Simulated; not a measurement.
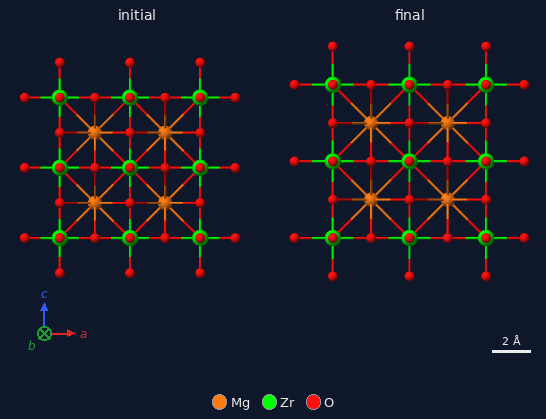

The structure of crystalline MgZrO₃ (a generated structure, set up in Pm-3m) (coarse preliminary run) before (left) and after (right) a relaxation, at one scale.

The picture is a ball-and-stick view of the cell of the calculation, repeated 2 × 1 × 2 with one cell outlined, seen along the b axis.

The calculation used an electronic-structure code, DFT PBE, scalar-relativistic, plane waves, PAW.

Input
```yaml
crystal:
  lattice:
    - [3.7605054422, 0.0, 0.0]
    - [0.0, 3.7605054422, 0.0]
    - [0.0, 0.0, 3.7605054422]
  atoms:
    - { symbol: Mg, position: [0.5, 0.5, 0.5] }
    - { symbol: Zr, position: [0.0, 0.0, 0.0] }
    - { symbol: O, position: [0.5, 0.0, 0.0] }
    - { symbol: O, position: [0.0, 0.5, 0.0] }
    - { symbol: O, position: [0.0, 0.0, 0.5] }
basis:
  ecutwfc: 420
kpoints:
  mp_grid: { grid: [6, 6, 6] }
hamiltonian:
  xc: pbe
scf:
  occupations: { method: gaussian, width: 0.1 }
output:
  forces: true
  stress: true
  eigenvalues: true
relax:
  adjacent_minimum: "off"
  f_tol: 0.05
  max_steps: 80
  cell: { stress_tol: 0.5 }
```

Question: Describe what moved and what it gained.

Answer: No atom moves by more than 0.005 Å relative to the cell. Cell: a = b = c 3.761 → 4.105 Å (+9.2 %). Volume +30.1 %. Near-neighbour distances that change, for instance: Mg1–O3 2.659 → 2.903 Å, Zr2–O3 1.880 → 2.053 Å. The space group stays Pm-3m (No. 221). The energy falls by 573 meV per atom in 6 accepted moves (8 points after the start). All forces vanish by symmetry, so only the cell relaxes. Pressure: 71.73 GPa at the start and 0.04 GPa at the end. At 2 points the geometry stayed and the basis and grid were re-selected for the new cell (energy shift of 41.4 meV per atom at most each time). The run took of the order of 21 core-seconds on a shared host.
